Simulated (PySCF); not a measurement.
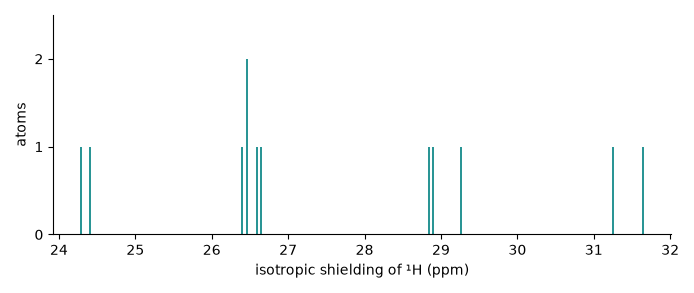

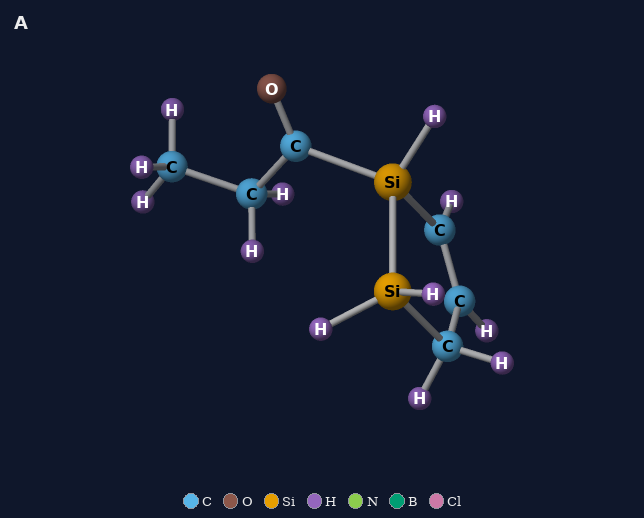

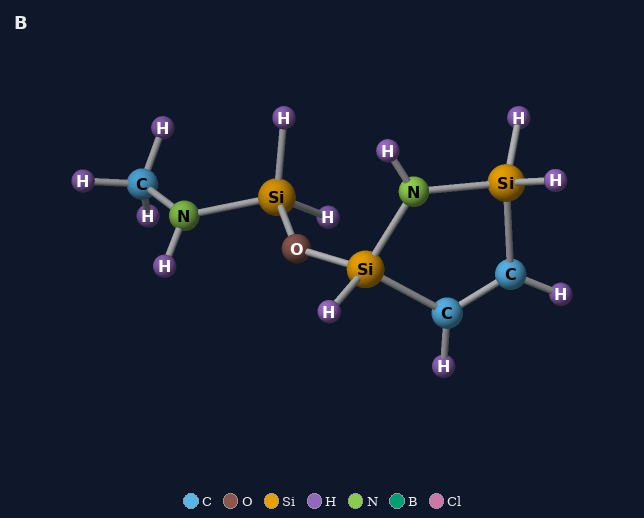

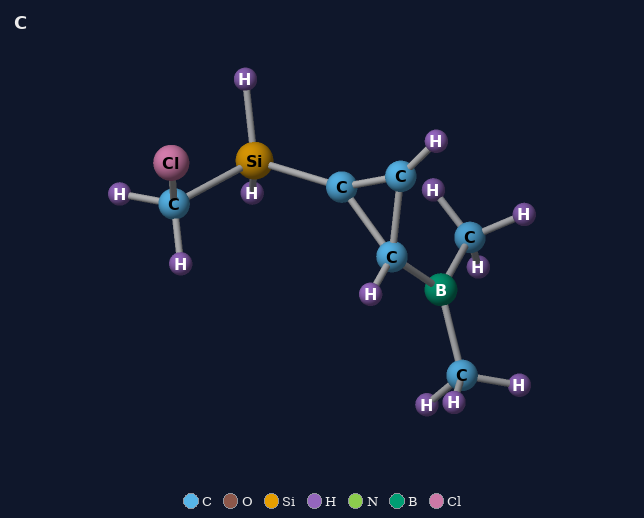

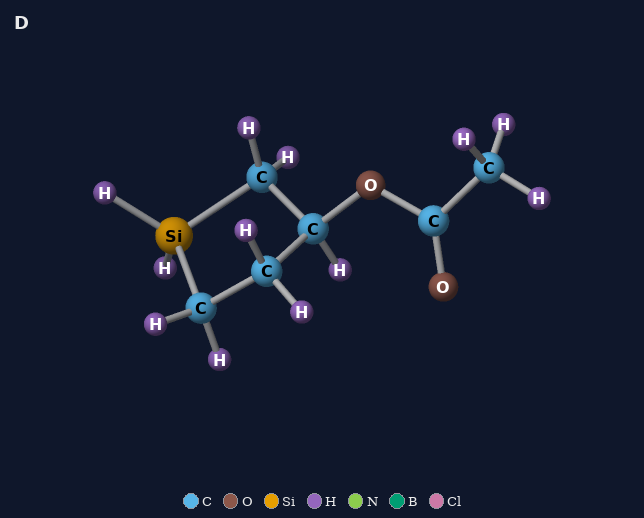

The sticks are computed shieldings of one of the molecules, for one fixed geometry (GFN2-xTB) with near-equal lines merged to their mean. Low shielding means a high chemical shift. Method: GIAO PBE0/pcSseg-1 NMR shielding, non-relativistic, gas phase (PySCF 2.14.0).

**Match the spectrum to a structure.**

B, `CN[SiH2]O[Si@H]1C=C[SiH2]N1`. Its 12 H atoms give lines at 24.29, 24.41, 26.39, 26.46 (2 atoms), 26.59, 26.64, 28.84, 28.89, 29.26, 31.26, 31.64 ppm.

The geometry is semi-empirical. Around B, Si such bond lengths and angles can be off by a tenth of an ångström or more and by several degrees, and values that hang on the shape move with them.

Run times: 4 timed runs behind this (PBE0/pcSseg-1 NMR shielding; inputs of 21 atoms) took 93 s to 1.8 min of wall time each, on one thread of Arm Neoverse N1. The hosts were shared with other jobs, which can slow a run.
